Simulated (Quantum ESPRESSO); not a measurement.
# Single-point calculation of EuF₂ (part 1 of 3)

EuF₂ (P-3m1, 3 atoms in the cell), computed with Kohn-Sham DFT of a periodic cell, PBE, DFT+U, SSSP 1.3 efficiency PBE, spin-polarised (Quantum ESPRESSO 7.5).

The structure was built on a prototype by a generator; it need not be a known phase.

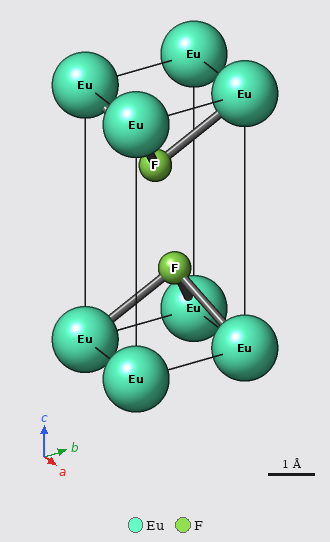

Figure 1. The structure (ball-and-stick view of the cell of the calculation, seen slightly off an axis). Near neighbours in the crystal (not all of them lie inside the picture): Eu has 6 F at 2.52 Å; F has 3 Eu at 2.52 Å.

Summary:

| quantity | value |
| --- | --- |
| outcome | converged |
| space group (tolerance 0.01 Å) | P-3m1 (164) |
| electrons treated | 31 |
| free energy | −10070.4217 eV |
| Fermi energy | 6.968 eV |
| gap on the k-point mesh | 1.23 eV |
| net moment of the cell | 7.00 μB |
| integrated absolute moment | 7.10 μB |
| largest force (length of the vector) | 1.449 eV/Å |
| hardware | 1 thread of AMD EPYC (Zen 5), 16 GiB of memory available, shared host |
| wall time | 2.5 min |
| peak memory | 0.72 GiB |

Remarks:

Notes on the run: negative rho. Points of doubt noted for this run: coarse mesh. DFT+U on an f shell has many self-consistent states, and spin–orbit coupling is left out here.

Input:
```
&CONTROL
  calculation = 'scf'
  prefix = 'pwscf'
  outdir = './tmp'
  pseudo_dir = './pseudo'
  tprnfor = .true.
  disk_io = 'nowf'
/
&SYSTEM
  ibrav = 0
  nat = 3
  ntyp = 2
  ecutwfc = 55
  ecutrho = 440
  nbnd = 26
  occupations = 'smearing'
  smearing = 'gaussian'
  degauss = 0.00367493
  nspin = 2
  starting_magnetization(1) = 0.4118
  starting_magnetization(2) = 0
  nosym = .true.
/
&ELECTRONS
  conv_thr = 1.2d-07
  electron_maxstep = 120
  mixing_beta = 0.3
  mixing_ndim = 12
  startingpot = 'file'
  mixing_fixed_ns = 8
/
ATOMIC_SPECIES
Eu   151.9640 Eu.paw.z_17.atompaw.wentzcovitch.v1.2.upf
F     18.9984 f_pbe_v1.4.uspp.F.UPF
CELL_PARAMETERS angstrom
   3.5639467600    0.0000000000    0.0000000000
  -1.7819733800    3.0864684300    0.0000000000
   0.0000000000    0.0000000000    5.7493858200
ATOMIC_POSITIONS crystal
Eu     0.0000000000    0.0000000000    0.0000000000
F      0.3333333333    0.6666666667    0.2520000000
F      0.6666666667    0.3333333333    0.7480000000
K_POINTS automatic
4 4 2 0 0 0
HUBBARD {ortho-atomic}
U Eu-4f 4.0
```

File start.in:
```
&CONTROL
  calculation = 'scf'
  prefix = 'pwscf'
  outdir = './tmp'
  pseudo_dir = './pseudo'
  disk_io = 'nowf'
/
&SYSTEM
  ibrav = 0
  nat = 3
  ntyp = 2
  ecutwfc = 55
  ecutrho = 440
  nbnd = 26
  occupations = 'smearing'
  smearing = 'gaussian'
  degauss = 0.00367493
  nspin = 2
  starting_magnetization(1) = 0.4118
  starting_magnetization(2) = 0
  nosym = .true.
/
&ELECTRONS
  conv_thr = 1.2d-07
  electron_maxstep = 1
  mixing_beta = 0.3
  mixing_ndim = 12
  scf_must_converge = .false.
/
ATOMIC_SPECIES
Eu   151.9640 Eu.paw.z_17.atompaw.wentzcovitch.v1.2.upf
F     18.9984 f_pbe_v1.4.uspp.F.UPF
CELL_PARAMETERS angstrom
   3.5639467600    0.0000000000    0.0000000000
  -1.7819733800    3.0864684300    0.0000000000
   0.0000000000    0.0000000000    5.7493858200
ATOMIC_POSITIONS crystal
Eu     0.0000000000    0.0000000000    0.0000000000
F      0.3333333333    0.6666666667    0.2520000000
F      0.6666666667    0.3333333333    0.7480000000
K_POINTS automatic
4 4 2 0 0 0
HUBBARD {ortho-atomic}
U Eu-4f 4.0
```

Run as:
```bash
OMP_NUM_THREADS=1 pw.x -in start.in > start.out
cp occup.txt tmp/pwscf.save/occup.txt
OMP_NUM_THREADS=1 pw.x -in pw.in > pw.out
```

The program's output:
```
This program is part of the open-source Quantum ESPRESSO suite
     for quantum simulation of materials; please cite
         "P. Giannozzi et al., J. Phys.:Condens. Matter 21 395502 (2009);
         "P. Giannozzi et al., J. Phys.:Condens. Matter 29 465901 (2017);
         "P. Giannozzi et al., J. Chem. Phys. 152 154105 (2020);
          URL
     in publications or presentations arising from this work. More details at

     file Eu.paw.z_17.atompaw.wentzcovitch.v1.2.upf: wavefunction(s)  6S 0P 5D 0D 4F 0F renormalized

     G-vector sticks info
     --------------------
     sticks:   dense  smooth     PW     G-vecs:    dense   smooth      PW
     Sum        1381     685    211                66565    23547    4235

     Using Slab Decomposition

     bravais-lattice index     =            0
     lattice parameter (alat)  =       6.7349  a.u.
     unit-cell volume          =     426.7869 (a.u.)^3
     number of atoms/cell      =            3
     number of atomic types    =            2
     number of electrons       =        31.00
     number of Kohn-Sham states=           26
     kinetic-energy cutoff     =      55.0000  Ry
     charge density cutoff     =     440.0000  Ry
     scf convergence threshold =      1.2E-07
     mixing beta               =       0.3000
     number of iterations used =           12  plain     mixing
     Exchange-correlation=  SLA  PW   PBX  PBC
                           (   1   4   3   4   0   0   0)
     Hubbard projectors: ortho-atomic
     Hubbard parameters of DFT+U (Dudarev formulation) in eV:
     U(Eu-4f) =  4.0000

     Internal variables: lda_plus_u =T, lda_plus_u_kind = 0

     Internal variables: orbital_resolved =F, hub_pot_fix =F, apply_U = F

     celldm(1)=   6.734883  celldm(2)=   0.000000  celldm(3)=   0.000000
     celldm(4)=   0.000000  celldm(5)=   0.000000  celldm(6)=   0.000000

     crystal axes: (cart. coord. in units of alat)
               a(1) = (   1.000000   0.000000   0.000000 )
               a(2) = (  -0.500000   0.866025   0.000000 )
               a(3) = (   0.000000   0.000000   1.613208 )

     reciprocal axes: (cart. coord. in units 2 pi/alat)
               b(1) = (  1.000000  0.577350 -0.000000 )
               b(2) = (  0.000000  1.154701  0.000000 )
               b(3) = (  0.000000 -0.000000  0.619883 )

     PseudoPot. # 1 for Eu read from file:
     Eu.paw.z_17.atompaw.wentzcovitch.v1.2.upf
     Pseudo is Projector augmented-wave + core cor, Zval = 17.0
     Generated using ATOMPAW code
     Shape of augmentation charge: BESSEL
     Using radial grid of 1109 points,  8 beta functions with:
                l(1) =   0
                l(2) =   0
                l(3) =   1
                l(4) =   1
                l(5) =   2
                l(6) =   2
                l(7) =   3
                l(8) =   3
     Q(r) pseudized with 0 coefficients

     PseudoPot. # 2 for F  read from file:
     f_pbe_v1.4.uspp.F.UPF
     Pseudo is Ultrasoft, Zval =  7.0
     Generated by new atomic code, or converted to UPF format
     Using radial grid of  799 points,  4 beta functions with:
                l(1) =   0
                l(2) =   0
                l(3) =   1
                l(4) =   1
     Q(r) pseudized with  8 coefficients,  rinner =    0.950   0.950   0.950

     atomic species   valence    mass     pseudopotential
     Eu               17.00   151.96400     Eu( 1.00)
     F                 7.00    18.99840     F ( 1.00)

     Starting magnetic structure
     atomic species   magnetization
     Eu              0.412
     F               0.000

     No symmetry found

   Cartesian axes

     site n.     atom                  positions (alat units)
         1        Eu     tau(   1) = (   0.0000000   0.0000000   0.0000000  )
         2        F      tau(   2) = (  -0.0000000   0.5773503   0.4065283  )
         3        F      tau(   3) = (   0.5000000   0.2886751   1.2066792  )

     number of k points=    20  Gaussian smearing, width (Ry)=  0.0037
                       cart. coord. in units 2pi/alat
        k(    1) = (   0.0000000   0.0000000   0.0000000), wk =   0.0312500
        k(    2) = (   0.0000000   0.0000000  -0.3099415), wk =   0.0312500
        k(    3) = (   0.0000000   0.2886751   0.0000000), wk =   0.0625000
        k(    4) = (   0.0000000   0.2886751  -0.3099415), wk =   0.0625000
        k(    5) = (   0.0000000  -0.5773503   0.0000000), wk =   0.0312500
        k(    6) = (   0.0000000  -0.5773503  -0.3099415), wk =   0.0312500
        k(    7) = (   0.2500000   0.1443376   0.0000000), wk =   0.0625000
        k(    8) = (   0.2500000   0.1443376  -0.3099415), wk =   0.0625000
        k(    9) = (   0.2500000   0.4330127   0.0000000), wk =   0.0625000
        k(   10) = (   0.2500000   0.4330127  -0.3099415), wk =   0.0625000
        k(   11) = (   0.2500000  -0.4330127   0.0000000), wk =   0.0625000
        k(   12) = (   0.2500000  -0.4330127  -0.3099415), wk =   0.0625000
        k(   13) = (   0.2500000  -0.1443376   0.0000000), wk =   0.0625000
        k(   14) = (   0.2500000  -0.1443376  -0.3099415), wk =   0.0625000
        k(   15) = (  -0.5000000  -0.2886751   0.0000000), wk =   0.0312500
        k(   16) = (  -0.5000000  -0.2886751  -0.3099415), wk =   0.0312500
        k(   17) = (  -0.5000000   0.0000000   0.0000000), wk =   0.0625000
        k(   18) = (  -0.5000000   0.0000000  -0.3099415), wk =   0.0625000
        k(   19) = (  -0.5000000  -0.8660254   0.0000000), wk =   0.0312500
        k(   20) = (  -0.5000000  -0.8660254  -0.3099415), wk =   0.0312500

     Dense  grid:    66565 G-vectors     FFT dimensions: (  45,  45,  75)

     Smooth grid:    23547 G-vectors     FFT dimensions: (  32,  32,  54)

     Generating pointlists ...
     new r_m :   0.2913 (alat units)  1.9617 (a.u.) for type    1
     new r_m :   0.2913 (alat units)  1.9617 (a.u.) for type    2

     The initial density is read from file :
     ./tmp/pwscf.save/charge-density

     Number of Hubbard iterations with fixed ns =  8

     STARTING HUBBARD OCCUPATIONS:

     =================== HUBBARD OCCUPATIONS ===================
     ------------------------ ATOM    1 ------------------------
     Tr[ns(  1)] (up, down, total) =   7.00000  0.00000  7.00000
     Atomic magnetic moment for atom   1 =   7.00000
     SPIN  1
     eigenvalues:
       1.000  1.000  1.000  1.000  1.000  1.000  1.000
     eigenvectors (columns):
       1.000  0.000  0.000  0.000  0.000  0.000  0.000
       0.000  1.000  0.000  0.000  0.000  0.000  0.000
       0.000  0.000  1.000  0.000  0.000  0.000  0.000
       0.000  0.000  0.000  1.000  0.000  0.000  0.000
       0.000  0.000  0.000  0.000  1.000  0.000  0.000
       0.000  0.000  0.000  0.000  0.000  1.000  0.000
       0.000  0.000  0.000  0.000  0.000  0.000  1.000
     occupation matrix ns (before diag.):
       1.000  0.000  0.000  0.000  0.000  0.000  0.000
       0.000  1.000  0.000  0.000  0.000  0.000  0.000
       0.000  0.000  1.000  0.000  0.000  0.000  0.000
       0.000  0.000  0.000  1.000  0.000  0.000  0.000
       0.000  0.000  0.000  0.000  1.000  0.000  0.000
       0.000  0.000  0.000  0.000  0.000  1.000  0.000
       0.000  0.000  0.000  0.000  0.000  0.000  1.000
     SPIN  2
     eigenvalues:
       0.000  0.000  0.000  0.000  0.000  0.000  0.000
     eigenvectors (columns):
       1.000  0.000  0.000  0.000  0.000  0.000  0.000
       0.000  1.000  0.000  0.000  0.000  0.000  0.000
       0.000  0.000  1.000  0.000  0.000  0.000  0.000
       0.000  0.000  0.000  1.000  0.000  0.000  0.000
       0.000  0.000  0.000  0.000  1.000  0.000  0.000
       0.000  0.000  0.000  0.000  0.000  1.000  0.000
       0.000  0.000  0.000  0.000  0.000  0.000  1.000
     occupation matrix ns (before diag.):
       0.000  0.000  0.000  0.000  0.000  0.000  0.000
       0.000  0.000  0.000  0.000  0.000  0.000  0.000
       0.000  0.000  0.000  0.000  0.000  0.000  0.000
       0.000  0.000  0.000  0.000  0.000  0.000  0.000
       0.000  0.000  0.000  0.000  0.000  0.000  0.000
       0.000  0.000  0.000  0.000  0.000  0.000  0.000
       0.000  0.000  0.000  0.000  0.000  0.000  0.000

     Number of occupied Hubbard levels =    7.0000

     Atomic wfc used for Hubbard projectors are orthogonalized

     Starting wfcs are   40 randomized atomic wfcs

     Self-consistent Calculation

     iteration #  1     ecut=    55.00 Ry     beta= 0.30
     Davidson diagonalization with overlap
     c_bands:  1 eigenvalues not converged
     c_bands:  1 eigenvalues not converged
     c_bands:  1 eigenvalues not converged
     c_bands:  1 eigenvalues not converged
     c_bands:  1 eigenvalues not converged
     c_bands:  1 eigenvalues not converged
     c_bands:  2 eigenvalues not converged
     c_bands:  2 eigenvalues not converged
     c_bands:  3 eigenvalues not converged
     c_bands:  2 eigenvalues not converged
     ethr =  1.00E-05,  avg # of iterations = 16.5

     =================== HUBBARD OCCUPATIONS ===================
     ------------------------ ATOM    1 ------------------------
     Tr[ns(  1)] (up, down, total) =   2.74542  0.06387  2.80929
     Atomic magnetic moment for atom   1 =   2.68156
     SPIN  1
     eigenvalues:
       0.232  0.242  0.244  0.429  0.505  0.508  0.586
     eigenvectors (columns):
      -0.605 -0.069  0.321  0.723 -0.014 -0.048 -0.002
       0.028  0.423  0.155  0.015 -0.724  0.521  0.005
       0.176 -0.139  0.374  0.026  0.529  0.728 -0.001
       0.457 -0.286  0.722  0.006 -0.250 -0.354  0.001
       0.065  0.842  0.288 -0.004  0.364 -0.267 -0.006
       0.001 -0.003 -0.001 -0.002 -0.007  0.003 -1.000
       0.624  0.076 -0.359  0.690  0.015  0.012 -0.001
     occupation matrix ns (before diag.):
       0.337 -0.002 -0.006  0.010  0.002  0.000  0.097
      -0.002  0.452 -0.000 -0.001 -0.106 -0.000  0.000
      -0.006 -0.000  0.457 -0.104 -0.001  0.000  0.006
       0.010 -0.001 -0.104  0.291  0.001 -0.000 -0.005
       0.002 -0.106 -0.001  0.001  0.296  0.001 -0.001
       0.000 -0.000  0.000 -0.000  0.001  0.586  0.000
       0.097  0.000  0.006 -0.005 -0.001  0.000  0.327
     SPIN  2
     eigenvalues:
       0.004  0.004  0.006  0.008  0.014  0.015  0.015
     eigenvectors (columns):
      -0.001  0.001 -0.929 -0.000 -0.371  0.001 -0.000
       0.766  0.388 -0.000 -0.000  0.001  0.508 -0.064
      -0.388  0.766  0.001  0.000  0.000 -0.064 -0.508
       0.232 -0.457 -0.000 -0.001  0.000 -0.108 -0.852
      -0.457 -0.232  0.000 -0.001  0.002  0.852 -0.108
      -0.000 -0.001 -0.000  1.000  0.000  0.001 -0.000
      -0.000  0.000 -0.371 -0.000  0.929 -0.002  0.001
     occupation matrix ns (before diag.):
       0.007 -0.000 -0.000  0.000  0.000 -0.000 -0.003
      -0.000  0.006  0.000  0.000  0.005  0.000 -0.000
      -0.000  0.000  0.006  0.005  0.000  0.000  0.000
       0.000  0.000  0.005  0.012 -0.000  0.000 -0.000
       0.000  0.005  0.000 -0.000  0.012  0.000 -0.000
      -0.000  0.000  0.000  0.000  0.000  0.008  0.000
      -0.003 -0.000  0.000 -0.000 -0.000  0.000  0.013

     Number of occupied Hubbard levels =    2.8093

     RESET ns to initial values (iter <= mixing_fixed_ns)

     total energy              =    -734.46089139 Ry
     estimated scf accuracy    <      10.78406838 Ry

     total magnetization       =     3.09 Bohr mag/cell
     absolute magnetization    =     3.26 Bohr mag/cell

     iteration #  2     ecut=    55.00 Ry     beta= 0.30
     Davidson diagonalization with overlap
     ethr =  1.00E-02,  avg # of iterations =  3.0

     RESET ns to initial values (iter <= mixing_fixed_ns)

     total energy              =    -733.30600780 Ry
     estimated scf accuracy    <      62.60621796 Ry

     total magnetization       =     1.04 Bohr mag/cell
     absolute magnetization    =     1.05 Bohr mag/cell

     iteration #  3     ecut=    55.00 Ry     beta= 0.30
     Davidson diagonalization with overlap
     ethr =  1.00E-02,  avg # of iterations =  2.0

     RESET ns to initial values (iter <= mixing_fixed_ns)

     total energy              =    -740.12441773 Ry
     estimated scf accuracy    <       0.58332235 Ry

     total magnetization       =     7.00 Bohr mag/cell
     absolute magnetization    =     7.06 Bohr mag/cell

     iteration #  4     ecut=    55.00 Ry     beta= 0.30
     Davidson diagonalization with overlap
     ethr =  1.88E-03,  avg # of iterations =  1.4

     RESET ns to initial values (iter <= mixing_fixed_ns)

     total energy              =    -740.16861108 Ry
     estimated scf accuracy    <       0.13370501 Ry

     total magnetization       =     7.00 Bohr mag/cell
     absolute magnetization    =     7.07 Bohr mag/cell

     iteration #  5     ecut=    55.00 Ry     beta= 0.30
     Davidson diagonalization with overlap
     ethr =  4.31E-04,  avg # of iterations =  1.8

     RESET ns to initial values (iter <= mixing_fixed_ns)

     total energy              =    -740.16998816 Ry
     estimated scf accuracy    <       0.12638662 Ry

     total magnetization       =     7.00 Bohr mag/cell
     absolute magnetization    =     7.08 Bohr mag/cell
```
